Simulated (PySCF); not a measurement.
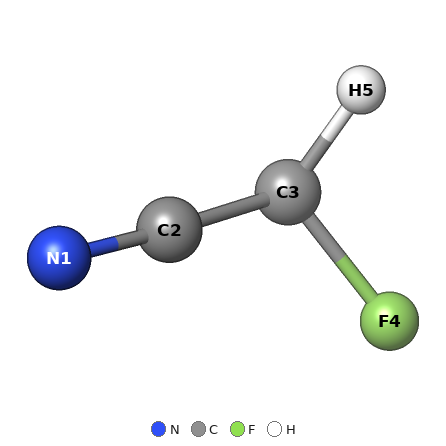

The species has charge −1 and is a spin singlet. Computed geometry: PBE0-D3(BJ)/def2-SVP optimisation. No frequency run is at hand to confirm it as a minimum. Properties computed with delta-SCF UKS SCAN, pcX-2 on the ionised atom, pcseg-1 elsewhere, spin-free X2C (PySCF 2.14.0).

Give the core-electron binding energies (to vacuum) of N1 1s, C2 1s, C3 1s, F4 1s.

```csv
atom,level,binding energy (eV)
N1,1s,398.2
C2,1s,285.7
C3,1s,285.8
F4,1s,686.4
```

Run time: the PySCF run behind this (5 atoms in its input) needed 10 s of wall time on one thread (processor not recorded).
